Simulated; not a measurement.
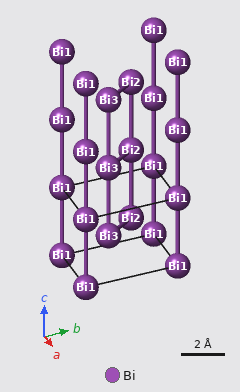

Starting structure of a crystal of Bi (built on the omega_191 type) (coarse preliminary run). Style: ball-and-stick. Shown: the cell of the calculation, repeated 1 × 1 × 3 with one cell outlined, slightly off an axis.

Case: omega type (P6/mmm, No. 191).

The calculation used DFT PBE, scalar-relativistic, plane waves, PAW.

Input
```yaml
crystal:
  lattice:
    - [5.7430722785, 0.0, 0.0]
    - [-2.8715361393, 4.973646489, 0.0]
    - [0.0, 0.0, 3.3103947378]
  atoms:
    - { symbol: Bi, position: [0.0, 0.0, 0.0] }
    - { symbol: Bi, position: [0.3333333333, 0.6666666667, 0.5] }
    - { symbol: Bi, position: [0.6666666667, 0.3333333333, 0.5] }
basis:
  ecutwfc: 420
kpoints:
  mp_grid: { grid: [6, 6, 6] }
hamiltonian:
  xc: pbe
scf:
  occupations: { method: gaussian, width: 0.1 }
  lower_state_search: "off"
output:
  forces: true
  stress: true
  eigenvalues: true
relax:
  adjacent_minimum: "off"
  f_tol: 0.04
  max_steps: 70
  cell: { stress_tol: 0.4 }
```

Where does the relaxation end?

Answer. After 1 accepted move (2 points after the start) the energy has fallen by 0.5 meV per atom. All forces vanish by symmetry, so only the cell relaxes. Pressure: 0.55 GPa at the start and −0.24 GPa at the end. The SCF was repeated once at an unchanged geometry on a basis and grid sized afresh for the cell, which shifted the energy by 0.1 meV per atom at most. No atom moves by more than 0.005 Å relative to the cell. The volume changes by +1.5 %, with a = b 5.743 → 5.761 Å (+0.3 %), c 3.310 → 3.338 Å (+0.8 %). Near-neighbour distances that change, for instance: Bi1–Bi1 3.310 → 3.338 Å, Bi2–Bi3 3.316 → 3.326 Å. The space group stays P6/mmm (No. 191).

History of the run:

```csv
step,"E − E(0), meV/atom","pressure, GPa","volume, Å³/atom",note
0,0.00,0.55,31.519,
1,-0.38,-0.24,31.978,
2,-0.48,-0.24,31.978,"same geometry, new basis"
```

Final geometry:

```xyz
3
Lattice="5.7606 0.0000 0.0000 -2.8803 4.9888 0.0000 0.0000 0.0000 3.3381" Properties=species:S:1:pos:R:3 pbc="T T T"
Bi    0.0000    0.0000    0.0000
Bi    0.0000    3.3259    1.6691
Bi    2.8803    1.6629    1.6691
```

The end point in the same view:

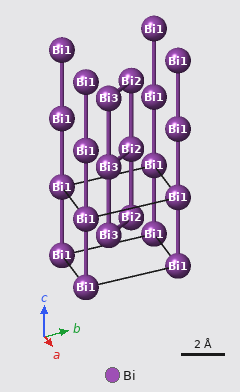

Timing: the PBE cell relaxation behind this (3 atoms in its input) needed 13 s of wall time on one thread (processor not recorded). The program was a development build.
